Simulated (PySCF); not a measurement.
## Electronic structure of BH (charge −1, doublet) in real space

```yaml
atoms:
  - { symbol: B, position_ang: [0.0000, 0.0000, -0.1058] }
  - { symbol: H, position_ang: [0.0000, 0.0000, 1.1562] }
```

The calculation used PySCF 2.14.0, PBE0/def2-TZVPPD, non-relativistic Hamiltonian with scalar-relativistic core potentials where named, at a bond length of 1.262 Å.

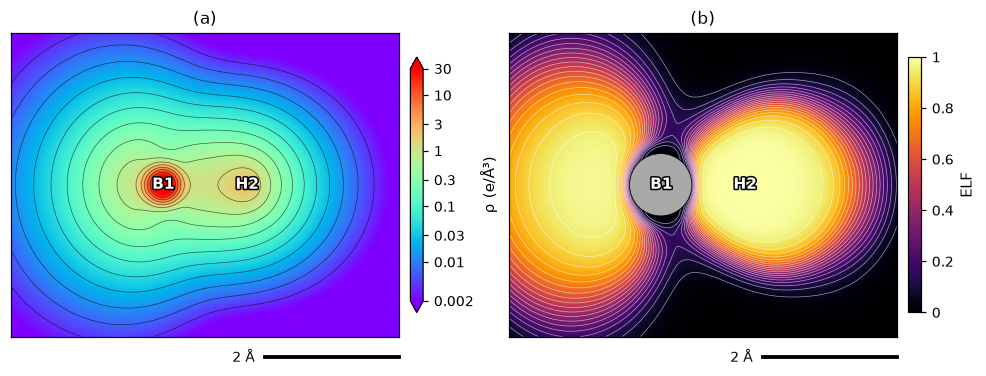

Figure 1. (a) total electron density; (b) electron localisation function on a plane that holds the molecular axis. Grey discs cover the atomic cores in the ELF map.

Describe what can be read from this map.

Answer.
- The plane passes through B and H nuclei.
- B–H (1.26 Å): the density is about 1.1 e/Å³ at the midpoint; the ELF climbs to about 1 towards the hydrogen, as it does in any bond to H: an ordinary covalent bond to hydrogen.
- The ELF also peaks beside B1, away from the bonds: non-bonding electrons, paired or unpaired.

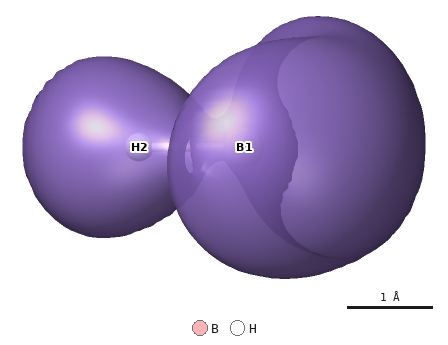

Figure 2. Isosurface of the electron localisation function at 0.8 (purple), seen from one side. Only the valence region is drawn (cores and ρ < 0.01 e/Å³ removed).

What do the ELF domains correspond to?

Answer. The surface consists of one joined region spread over several atoms (B, H), in which their bonds and any lone pairs are merged.
